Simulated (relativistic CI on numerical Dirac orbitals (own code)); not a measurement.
# Relativistic CI calculation for Ir⁵⁺

Ir⁵⁺. Computed at this level: Dirac-Coulomb-Breit CI, KLI orbitals optimised for each configuration, model QED (radiative potential, 1s self-energy scaled to tabulated hydrogen-like ionisation energies), valence Slater integrals scaled by 0.75, one configuration in a parametric crystal field (relativistic CI on numerical Dirac orbitals, in-house).

**Input file**
```
atom Ir  Z=77  charge=5  electrons=72
nucleus A=193  rms_radius_fm=5.4032
hamiltonian dirac-coulomb  breit=on  qed=on  c_scale=1
orbitals kli  potential=per-configuration
slater_scale 0.75
correlation none
mixing on
configurations
  [Xe] 4f14 5d4
end
crystal_field Oh 10Dq=56300
```

Hardware: 1 CPU thread, shared host.

The program writes its results to a structured record and prints no log; tables and figures of this report are taken from that record.

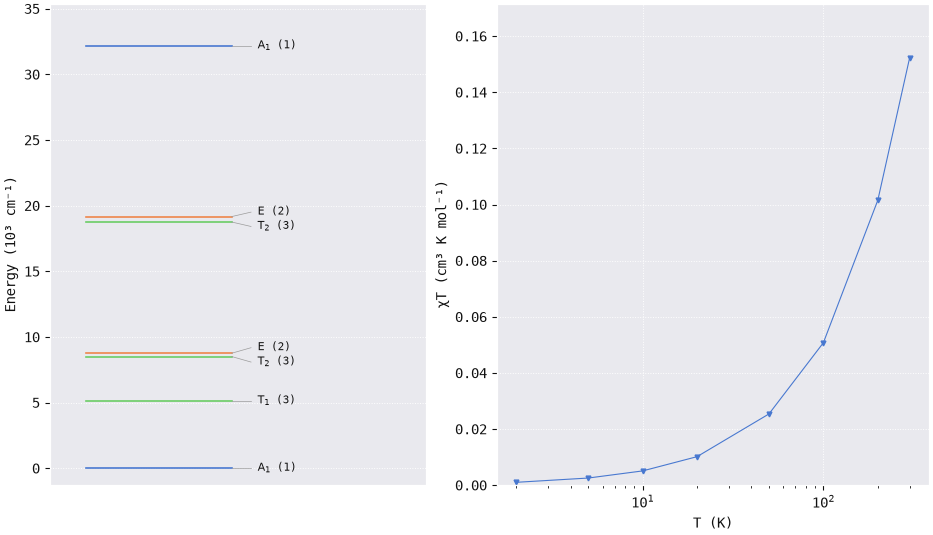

**Figure 1.** Ir⁵⁺ (5d⁴) in a field of Oh symmetry with 10Dq = 56,300 cm⁻¹. Labels give the double-group representation and, in brackets, the degeneracy; the lowest 7 of 91 levels are drawn. One open-shell configuration in a parametric field without covalency; powder susceptibility by Van Vleck's formula. The ground level is A₁, a singlet, with total spin S = 0.98 (from expectation values). The next level lies at 5,130 cm⁻¹ (T₁). The field lowers the ground state by 64,300 cm⁻¹ against the free ion. χT is close to 0 cm³ K mol⁻¹ at 2 K, 0.0254 at 50 K and 0.152 at 300 K, an effective moment of 1.10 μB at room temperature.

**Key numbers**

```tsv
quantity	value
outcome	converged
levels computed	91
```
